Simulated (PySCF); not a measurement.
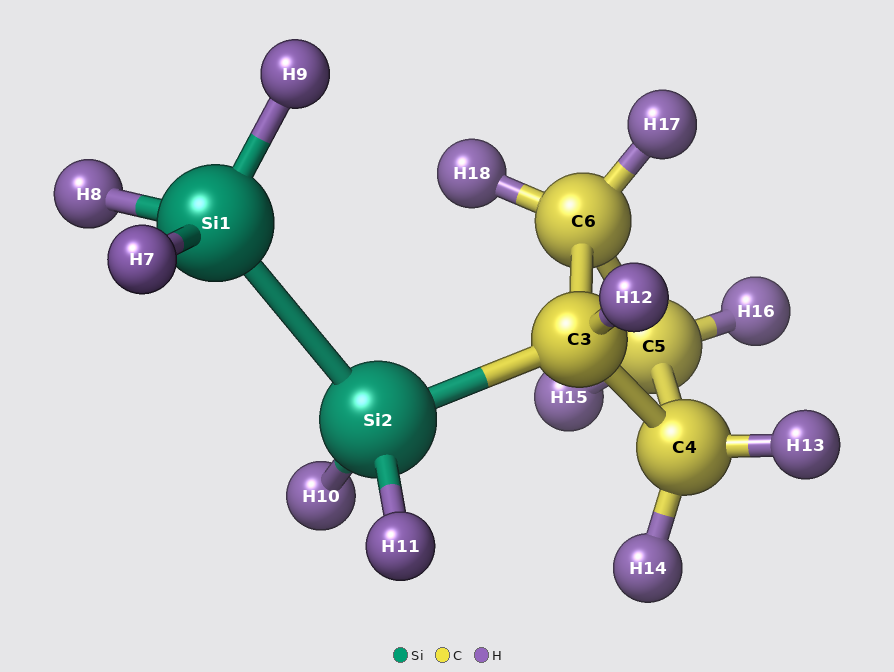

Computed geometry: GFN2-xTB optimisation. No frequency run is at hand to confirm it as a minimum. Method: B3LYP/pcJ-1 indirect spin-spin coupling, non-relativistic, gas phase (PySCF 2.14.0). Isotopes: 13C, 1H, 29Si.

Give the spin–spin coupling constants of these pairs, with the number of bonds between them: Si1/H9, Si1/H10, Si1/H11, Si2/H9, Si2/C5.

| pair | bonds apart | J (Hz) |
| --- | --- | --- |
| Si1, H9 | 1 | −202.0 |
| Si1, H10 | 2 | −11.9 |
| Si1, H11 | 2 | −11.8 |
| Si2, H9 | 2 | −8.2 |
| Si2, C5 | 3 | −0.7 |

The geometry is semi-empirical. Around Si such bond lengths and angles can be off by a tenth of an ångström or more and by several degrees, and values that hang on the shape move with them.

Run time: the B3LYP/pcJ-1 indirect spin-spin coupling run behind this (18 atoms in its input) took 94 s of wall time on one thread (processor not recorded).
